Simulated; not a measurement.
Geometry relaxation, with input and output: C$_{4}$H$_{12}$Si (part 2 of 3)

C$_{4}$H$_{12}$Si; RKS PBE0-D4/def2-TZVP. The geometry is a transition state displaced along its imaginary mode. The reaction was set up to form Si1–C6 and C2–C7 and to break Si1–C2 (atoms counted from 1 in the order of the input); sticks are drawn by distance alone.

Geometry of the input (Å):
```
Si -0.4500  -1.2012  1.1907
C  0.7681  0.9032  0.8813
H  1.0214  -1.4250  1.4609
H  -1.0474  -2.0456  2.2320
H  -1.4262  -0.0383  1.1807
C  -0.3170  -1.3324  -0.6071
C  0.4063  0.0558  -0.5969
C  -0.3677  1.0847  -1.4165
H  0.5771  0.6950  1.9782
H  0.2599  1.8553  0.7540
H  1.8616  0.9687  0.8652
H  -1.2765  -1.3409  -1.1552
H  0.2920  -2.1689  -0.9759
H  1.4373  -0.0783  -0.9860
H  0.1551  2.0424  -1.3933
H  -0.5459  0.8182  -2.4647
H  -1.3479  1.2072  -0.9477
```

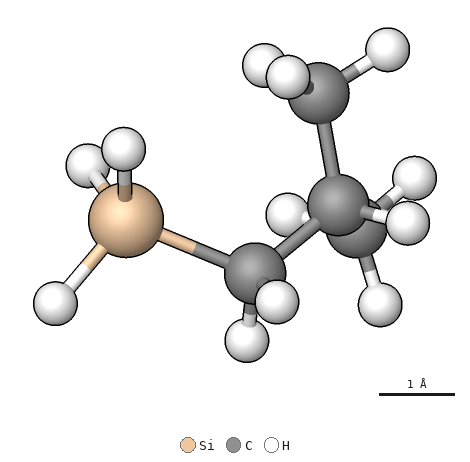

**Figure 1.** The geometry at step 10 of the log (ball-and-stick view, seen at a tilt).

**Trajectory as extended XYZ, continued**
```
17
Properties=species:S:1:pos:R:3:forces:R:3 step=3 energy=-12213.63321
Si   -0.5404   -1.3501    1.2942   -0.3002  -0.4136   0.4556
C     0.8303    0.9596    0.7396   -0.0738  -0.1879  -0.2581
H     0.8997   -1.4125    1.7200   -0.4348   0.0325   0.4261
H    -1.2261   -2.3799    2.1424   -0.0814  -0.2323  -0.5127
H    -1.3789   -0.1102    1.4595    0.2093  -0.3121   0.4985
C    -0.2951   -1.2697   -0.5350    0.1771   0.2901   0.1693
C     0.4405    0.1292   -0.5782    0.2263   0.4611   0.2227
C    -0.3636    1.1002   -1.4253   -0.0079  -0.1022  -0.2356
H     0.5736    0.6036    1.7417    0.1024   0.0134  -0.4716
H     0.3465    1.9340    0.6734    0.1561   0.1163  -0.0359
H     1.9120    1.0828    0.7613    0.0751   0.1801  -0.0986
H    -1.2158   -1.2355   -1.1217    0.0255   0.0748   0.0856
H     0.3332   -2.0595   -0.9516    0.0218   0.0789   0.0921
H     1.4124   -0.0498   -1.0382   -0.0634  -0.0302  -0.2348
H     0.1310    2.0734   -1.4634   -0.0385   0.0149  -0.1187
H    -0.5099    0.7402   -2.4487    0.0008  -0.0202   0.0570
H    -1.3494    1.2441   -0.9700    0.0058   0.0363  -0.0409
17
Properties=species:S:1:pos:R:3:forces:R:3 step=4 energy=-12214.06627
Si   -0.5754   -1.4057    1.3289   -0.1734  -0.1684   0.5689
C     0.8593    0.9810    0.6868    0.1174   0.2231  -0.0634
H     0.8194   -1.4282    1.8789   -0.3593  -0.0398   0.2871
H    -1.2978   -2.5216    2.0289    0.0053  -0.0855  -0.5382
H    -1.3693   -0.1669    1.6293    0.1257  -0.2970   0.3343
C    -0.2726   -1.2227   -0.4905    0.1697   0.2756   0.1354
C     0.4652    0.1741   -0.5827   -0.0606  -0.1057  -0.4448
C    -0.3654    1.1053   -1.4540    0.0219   0.0465  -0.0232
H     0.5973    0.5916    1.6620    0.0073  -0.1372  -0.0380
H     0.3868    1.9648    0.6543    0.0791   0.0490  -0.0502
H     1.9382    1.1266    0.7216    0.0915   0.0811  -0.0860
H    -1.1913   -1.1987   -1.0825    0.0063   0.0538   0.0974
H     0.3471   -2.0176   -0.9132    0.0234   0.0558   0.1167
H     1.4057   -0.0390   -1.0954   -0.0188   0.0665  -0.0964
H     0.1165    2.0840   -1.5187   -0.0383   0.0145  -0.1470
H    -0.5168    0.7183   -2.4641   -0.0056  -0.0495   0.0046
H    -1.3470    1.2546   -0.9897    0.0085   0.0173  -0.0574
17
Properties=species:S:1:pos:R:3:forces:R:3 step=5 energy=-12214.33086
Si   -0.6273   -1.4021    1.3602   -0.1225  -0.2127   0.4302
C     0.9104    0.9884    0.6500    0.0477   0.2331   0.1693
H     0.7116   -1.4180    2.0376   -0.3716  -0.0709   0.1790
H    -1.3560   -2.6058    1.8947    0.0457   0.1012  -0.4448
H    -1.4582   -0.1989    1.6982    0.1716  -0.2271   0.2586
C    -0.2432   -1.1901   -0.4498    0.1775   0.2304   0.1226
C     0.4819    0.1961   -0.6068    0.0062  -0.1780  -0.3253
C    -0.3738    1.1138   -1.4650    0.0090   0.0870  -0.0030
H     0.7704    0.5017    1.6179    0.0606   0.0378  -0.2508
H     0.3547    1.9330    0.7087    0.1303  -0.1251   0.0086
H     1.9771    1.2280    0.6022   -0.0973   0.0761  -0.0595
H    -1.1502   -1.1984   -1.0613   -0.0050   0.0052   0.0804
H     0.3876   -1.9983   -0.8308   -0.0043   0.0251   0.1017
H     1.4038   -0.0197   -1.1515   -0.0125   0.0284  -0.0991
H     0.1074    2.0905   -1.5652   -0.0455   0.0037  -0.1186
H    -0.5543    0.7062   -2.4624   -0.0035  -0.0291   0.0052
H    -1.3420    1.2737   -0.9768    0.0137   0.0149  -0.0546
17
Properties=species:S:1:pos:R:3:forces:R:3 step=6 energy=-12214.53632
Si   -0.6483   -1.4184    1.4003   -0.0850  -0.2299   0.3121
C     0.9305    1.0132    0.6142    0.1395   0.0187   0.0746
H     0.6272   -1.5012    2.1915   -0.3027  -0.0568  -0.0166
H    -1.4333   -2.6732    1.7308    0.1741   0.3730  -0.3037
H    -1.4302   -0.2180    1.8459    0.0478  -0.2761   0.0926
C    -0.2137   -1.1550   -0.4054    0.0385   0.2129   0.0817
C     0.4991    0.2161   -0.6373   -0.0386   0.0010  -0.0170
C    -0.3754    1.1228   -1.4906   -0.0027  -0.0106  -0.0507
H     0.8458    0.4720    1.5600    0.0779   0.0320  -0.1411
H     0.3355    1.9266    0.7250    0.0440  -0.1130  -0.0011
H     1.9804    1.3116    0.5403   -0.0761   0.0612  -0.0486
H    -1.1238   -1.1913   -1.0142   -0.0081  -0.0358   0.0838
H     0.4090   -1.9799   -0.7646    0.0161   0.0121   0.0913
H     1.4067   -0.0066   -1.2043    0.0064   0.0339  -0.0269
H     0.0974    2.1003   -1.6226   -0.0204  -0.0246  -0.0771
H    -0.5692    0.6933   -2.4760   -0.0256  -0.0068  -0.0227
H    -1.3377    1.2876   -0.9932    0.0149   0.0089  -0.0304
17
Properties=species:S:1:pos:R:3:forces:R:3 step=7 energy=-12214.65838
Si   -0.6746   -1.4092    1.4273   -0.1164  -0.1057   0.1108
C     0.9648    1.0094    0.5976   -0.0767   0.1512   0.0259
H     0.5500   -1.5486    2.2715   -0.1364  -0.0528   0.0099
H    -1.4807   -2.6624    1.6077    0.0893   0.1762  -0.1282
H    -1.4714   -0.2528    1.9362    0.0241  -0.1272   0.0365
C    -0.2003   -1.1151   -0.3660    0.0729   0.1003   0.0123
C     0.5074    0.2389   -0.6514    0.0637  -0.1327  -0.0090
C    -0.3744    1.1261   -1.5180    0.0369   0.0872   0.0513
H     1.0151    0.3872    1.4968    0.1575   0.0830  -0.1313
H     0.2713    1.8287    0.8180    0.0624  -0.0602   0.0504
H     1.9587    1.4455    0.4569   -0.1108   0.0224  -0.0187
H    -1.1034   -1.1928   -0.9804    0.0001  -0.0509   0.0290
H     0.4430   -1.9437   -0.6798   -0.0458  -0.0359   0.0412
H     1.4098    0.0077   -1.2249   -0.0194  -0.0324  -0.0543
H     0.1073    2.0919   -1.6989   -0.0274  -0.0208  -0.0483
H    -0.5993    0.6667   -2.4848    0.0288  -0.0134   0.0402
H    -1.3234    1.3226   -1.0080   -0.0028   0.0116  -0.0177
17
Properties=species:S:1:pos:R:3:forces:R:3 step=8 energy=-12214.72873
Si   -0.7050   -1.3964    1.4394   -0.1174  -0.1733   0.0342
C     0.9877    1.0156    0.5781    0.0155   0.0315   0.1071
H     0.4812   -1.5799    2.3273   -0.0840   0.0040  -0.0272
H    -1.5215   -2.6501    1.5421    0.0801   0.1556  -0.0740
H    -1.5205   -0.2680    1.9713    0.0228  -0.0415   0.0018
C    -0.1890   -1.1003   -0.3466    0.0286   0.0462   0.0548
C     0.5209    0.2417   -0.6596    0.0188  -0.0324   0.0072
C    -0.3672    1.1296   -1.5186    0.0202   0.0341  -0.0026
H     1.1983    0.3509    1.4260    0.1023   0.1667  -0.1440
H     0.2211    1.7319    0.8993    0.0845  -0.1156   0.0444
H     1.9047    1.5815    0.3760   -0.1583  -0.0201  -0.0091
H    -1.0819   -1.2031   -0.9730   -0.0004  -0.0222   0.0251
H     0.4561   -1.9407   -0.6265   -0.0216  -0.0078   0.0432
H     1.4148    0.0011   -1.2418    0.0104  -0.0275  -0.0516
H     0.1164    2.0899   -1.7205   -0.0147  -0.0133  -0.0261
H    -0.6088    0.6600   -2.4766    0.0152   0.0031   0.0367
H    -1.3073    1.3362   -0.9965   -0.0020   0.0125  -0.0198
17
Properties=species:S:1:pos:R:3:forces:R:3 step=9 energy=-12214.76924
Si   -0.7414   -1.3978    1.4464    0.0022  -0.0159  -0.0429
C     1.0118    1.0183    0.5698    0.1692   0.1493   0.3051
H     0.4243   -1.5902    2.3547   -0.0476  -0.0223  -0.0022
H    -1.5614   -2.6452    1.4854    0.0353   0.0747  -0.0095
H    -1.5569   -0.2768    1.9856   -0.0380  -0.0103   0.0039
C    -0.1848   -1.0902   -0.3263   -0.0016   0.0002   0.0292
C     0.5289    0.2433   -0.6593    0.0090  -0.0053   0.0370
C    -0.3612    1.1306   -1.5203    0.0180   0.0131   0.0520
H     1.3873    0.3442    1.3689   -0.1232   0.3861  -0.4299
H     0.1883    1.6289    0.9938    0.3895  -0.2994  -0.1055
H     1.8398    1.7054    0.3029   -0.4360  -0.2529   0.1334
H    -1.0684   -1.2107   -0.9632    0.0142  -0.0037  -0.0006
H     0.4632   -1.9380   -0.5783   -0.0078   0.0112   0.0251
H     1.4144   -0.0072   -1.2526    0.0078  -0.0134  -0.0042
H     0.1256    2.0848   -1.7416    0.0000  -0.0125  -0.0037
H    -0.6122    0.6503   -2.4698    0.0082  -0.0100   0.0234
H    -1.2973    1.3501   -0.9962    0.0009   0.0111  -0.0105
17
Properties=species:S:1:pos:R:3:forces:R:3 step=10 energy=-12214.82700
Si   -0.8010   -1.3621    1.4193   -0.0323   0.0362   0.0183
C     1.0710    0.9966    0.5483    0.0547   0.0219   0.1053
H     0.3044   -1.5366    2.4025   -0.0254   0.0047  -0.0117
H    -1.6231   -2.6049    1.4392    0.0130   0.0223  -0.0121
H    -1.6509   -0.2346    1.8879   -0.0355   0.0037  -0.0077
C    -0.1366   -1.1027   -0.3213    0.0298  -0.0373  -0.0093
C     0.5413    0.2420   -0.6692    0.0186  -0.0230  -0.0179
C    -0.3983    1.1310   -1.4717   -0.0161   0.0128   0.0409
H     1.5600    0.3270    1.2695   -0.0351   0.1381  -0.1586
H     0.2535    1.5167    1.0688    0.1430  -0.1256  -0.0288
H     1.8058    1.7548    0.2494   -0.1376  -0.0714   0.0455
H    -0.9637   -1.2964   -1.0150    0.0550   0.0032   0.0074
H     0.5664   -1.9316   -0.4743   -0.0114   0.0367   0.0046
H     1.4012    0.0148   -1.3103   -0.0201  -0.0198   0.0049
H     0.0705    2.0903   -1.7084   -0.0053  -0.0089   0.0066
H    -0.6901    0.6575   -2.4131   -0.0001  -0.0023   0.0242
H    -1.3103    1.3382   -0.9018    0.0048   0.0087  -0.0117
17
Properties=species:S:1:pos:R:3:forces:R:3 step=11 energy=-12214.87094
Si   -0.8669   -1.3105    1.3877    0.0480  -0.0042  -0.0135
C     1.1322    0.9636    0.5273    0.0357   0.0546   0.1174
H     0.1866   -1.4474    2.4368   -0.0788   0.0382  -0.0389
H    -1.6691   -2.5650    1.3935   -0.0146   0.0160   0.0083
H    -1.7605   -0.1813    1.7772    0.0192  -0.0371  -0.0590
C    -0.0831   -1.1175   -0.3176   -0.0211  -0.2154  -0.1378
C     0.5532    0.2369   -0.6826   -0.0037   0.0030  -0.0326
C    -0.4412    1.1308   -1.4163    0.0090  -0.0375   0.0517
H     1.7237    0.2936    1.1693   -0.0875   0.1657  -0.1797
H     0.3240    1.3950    1.1421    0.2201  -0.1242  -0.1056
H     1.7815    1.7894    0.2079   -0.1173  -0.1017   0.0970
H    -0.8425   -1.3883   -1.0711    0.1941   0.0402   0.1714
H     0.6760   -1.9195   -0.3668   -0.1812   0.2034   0.0339
H     1.3819    0.0316   -1.3747   -0.0694   0.0170   0.0412
H     0.0072    2.0972   -1.6637   -0.0110  -0.0093   0.0182
H    -0.7756    0.6690   -2.3502    0.0012   0.0055   0.0493
H    -1.3272    1.3222   -0.7991    0.0573  -0.0142  -0.0213
17
Properties=species:S:1:pos:R:3:forces:R:3 step=12 energy=-12214.90490
Si   -0.9208   -1.2898    1.3541    0.0363   0.1580  -0.0100
C     1.1909    0.9458    0.5044    0.0259   0.0266   0.2378
H     0.0694   -1.3552    2.4740   -0.1022   0.0049  -0.1076
H    -1.7190   -2.5462    1.3682    0.0226  -0.0074  -0.0056
H    -1.8507   -0.1548    1.6399    0.0485  -0.0711  -0.0458
C    -0.0453   -1.1302   -0.3141    0.0401  -0.2712  -0.0564
C     0.5621    0.2332   -0.6881    0.0278  -0.0170  -0.0210
C    -0.4708    1.1256   -1.3628   -0.0538   0.0021   0.0273
H     1.8847    0.2910    1.0599   -0.2045   0.2217  -0.2030
H     0.4075    1.2841    1.2102    0.3061  -0.1077  -0.2118
H     1.7485    1.8356    0.1752   -0.1317  -0.1915   0.1174
H    -0.7471   -1.4555   -1.1013    0.1750   0.0699   0.1906
H     0.7446   -1.9031   -0.2873   -0.1712   0.1972  -0.0104
H     1.3595    0.0478   -1.4222   -0.0644  -0.0080   0.0591
H    -0.0402    2.0975   -1.6203   -0.0193  -0.0127   0.0166
H    -0.8439    0.6706   -2.2859    0.0021   0.0136   0.0611
H    -1.3294    1.3036   -0.7040    0.0627  -0.0074  -0.0383
17
Properties=species:S:1:pos:R:3:forces:R:3 step=13 energy=-12214.93888
Si   -0.9671   -1.2533    1.3050    0.0229   0.0013  -0.0127
C     1.2412    0.9207    0.4864    0.0166   0.0059   0.0009
H    -0.0490   -1.2307    2.4753   -0.0189   0.0130   0.0237
H    -1.7116   -2.5391    1.3333   -0.0277  -0.0360   0.0104
H    -1.9481   -0.1464    1.4657   -0.0186   0.0129  -0.0031
C    -0.0011   -1.1446   -0.3066   -0.0199   0.0168   0.0035
C     0.5665    0.2292   -0.6906    0.0187   0.0060  -0.0157
C    -0.5061    1.1211   -1.2995   -0.0060  -0.0076   0.0212
H     1.9709    0.2693    0.9756   -0.0083   0.0136  -0.0163
H     0.5018    1.2191    1.2390    0.0391  -0.0185  -0.0060
H     1.7615    1.8276    0.1658   -0.0215  -0.0160  -0.0003
H    -0.6487   -1.5161   -1.1089    0.0324  -0.0081  -0.0072
H     0.8112   -1.8759   -0.2128   -0.0005   0.0165  -0.0027
H     1.3300    0.0607   -1.4608   -0.0067   0.0078  -0.0021
H    -0.0925    2.0884   -1.5969    0.0051  -0.0081   0.0112
H    -0.9469    0.6583   -2.1863   -0.0110   0.0055   0.0071
H    -1.3121    1.3116   -0.5838    0.0044  -0.0050  -0.0117
17
Properties=species:S:1:pos:R:3:forces:R:3 step=14 energy=-12214.94777
Si   -1.0231   -1.2402    1.2617   -0.0271   0.0582   0.1025
C     1.3067    0.9065    0.4562   -0.0303   0.0141  -0.0030
H    -0.2012   -1.1180    2.5045   -0.0467  -0.0147  -0.1113
H    -1.7232   -2.5537    1.3078    0.0195   0.0041  -0.0096
H    -2.0615   -0.1676    1.3083    0.0545  -0.0717  -0.0147
C     0.0385   -1.1522   -0.2938    0.0134  -0.0318  -0.0336
C     0.5734    0.2293   -0.6942   -0.0196  -0.0005  -0.0039
C    -0.5388    1.1200   -1.2355    0.0030  -0.0033   0.0189
H     2.0756    0.2572    0.8849   -0.0205   0.0124  -0.0235
H     0.6125    1.1758    1.2609    0.0317  -0.0208  -0.0198
H     1.7904    1.8282    0.1239    0.0021   0.0083  -0.0016
H    -0.5456   -1.5743   -1.1227    0.0386   0.0131   0.0748
H     0.8777   -1.8432   -0.1331   -0.0620   0.0336  -0.0079
H     1.2978    0.0753   -1.5061   -0.0385   0.0004   0.0338
H    -0.1422    2.0864   -1.5582   -0.0070  -0.0088   0.0046
H    -1.0372    0.6583   -2.0942    0.0321   0.0186   0.0544
H    -1.2997    1.3120   -0.4705    0.0568  -0.0114  -0.0599
17
Properties=species:S:1:pos:R:3:forces:R:3 step=15 energy=-12214.95058
Si   -1.0407   -1.2443    1.2624    0.0199   0.0086   0.0108
C     1.3169    0.9099    0.4481   -0.0026  -0.0163   0.0255
H    -0.2208   -1.1043    2.4998   -0.0455   0.0082  -0.0322
H    -1.7072   -2.5755    1.3047    0.0072   0.0156   0.0039
H    -2.1016   -0.1962    1.2883    0.0369  -0.0436   0.0077
C     0.0339   -1.1499   -0.2835   -0.0058   0.0239  -0.0112
C     0.5705    0.2293   -0.6901    0.0169  -0.0085  -0.0165
C    -0.5334    1.1270   -1.2295   -0.0307  -0.0081  -0.0034
H     2.1010    0.2663    0.8565   -0.0092   0.0099  -0.0050
H     0.6373    1.1657    1.2687    0.0154  -0.0072  -0.0102
H     1.7842    1.8386    0.1112   -0.0028  -0.0007  -0.0039
H    -0.5423   -1.5798   -1.1117    0.0112   0.0098   0.0145
H     0.8721   -1.8379   -0.1143   -0.0232   0.0110   0.0040
H     1.2877    0.0684   -1.5059   -0.0063  -0.0079   0.0107
H    -0.1296    2.0874   -1.5607   -0.0017  -0.0098   0.0042
H    -1.0407    0.6645   -2.0812    0.0075   0.0116   0.0207
H    -1.2873    1.3307   -0.4629    0.0126   0.0035  -0.0194
17
Properties=species:S:1:pos:R:3:forces:R:3 step=16 energy=-12214.95182
Si   -1.0506   -1.2463    1.2582   -0.0165  -0.0003  -0.0157
C     1.3282    0.9059    0.4433    0.0100  -0.0054   0.0092
H    -0.2560   -1.0635    2.5028    0.0036  -0.0017   0.0026
H    -1.6821   -2.5942    1.3109    0.0132   0.0112   0.0045
H    -2.1396   -0.2307    1.2640    0.0061  -0.0101  -0.0082
C     0.0326   -1.1461   -0.2807   -0.0101   0.0227   0.0261
C     0.5706    0.2304   -0.6900    0.0070  -0.0097   0.0010
C    -0.5322    1.1328   -1.2226   -0.0145   0.0024  -0.0068
H     2.1237    0.2650    0.8325   -0.0029   0.0012   0.0009
H     0.6612    1.1480    1.2775   -0.0002   0.0004  -0.0056
H     1.7830    1.8410    0.1073    0.0024   0.0031  -0.0011
H    -0.5372   -1.5803   -1.1095   -0.0132  -0.0058  -0.0144
H     0.8696   -1.8319   -0.1038    0.0103  -0.0122   0.0029
H     1.2812    0.0647   -1.5098    0.0066   0.0025  -0.0042
H    -0.1238    2.0872   -1.5648   -0.0027  -0.0053   0.0012
H    -1.0528    0.6690   -2.0648    0.0018   0.0045   0.0053
H    -1.2759    1.3489   -0.4504   -0.0009   0.0024   0.0023
```

Time and hardware: the PBE0-D4/def2-TZVP run behind this (17 atoms in its input) took 73 s (wall time) on 8 threads of Arm Neoverse V1. Command: `dft run in.yaml --threads 8 --pin off --events-out ev --progress --plain --max-ram 19148MiB`. The host was shared with other jobs. The program was a development build.
